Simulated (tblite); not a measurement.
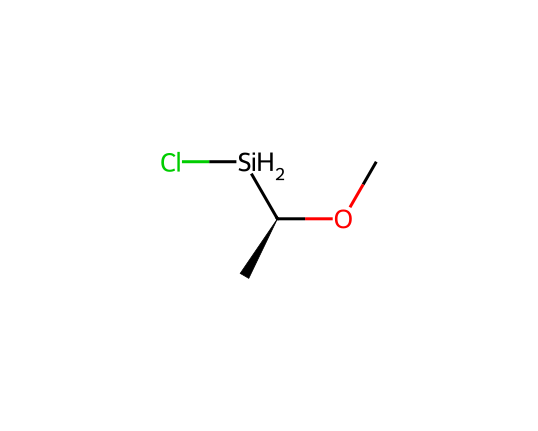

(Drawn from a calculation with tblite.)

A structural formula.

Transcribe the drawing into SMILES.

CO[C@@H](C)[SiH2]Cl

Give the formula, hydrogens included.

C3H9ClOSi.

An optimisation with GFN2-xTB gave a structure of which point group?

C1.

Timing: the GFN2-xTB harmonic vibrations run behind this (15 atoms in its input) took 0.48 s of wall time on one thread of Arm Neoverse V1, with a peak memory of 0.18 GiB. The host was shared, so the time is rough.
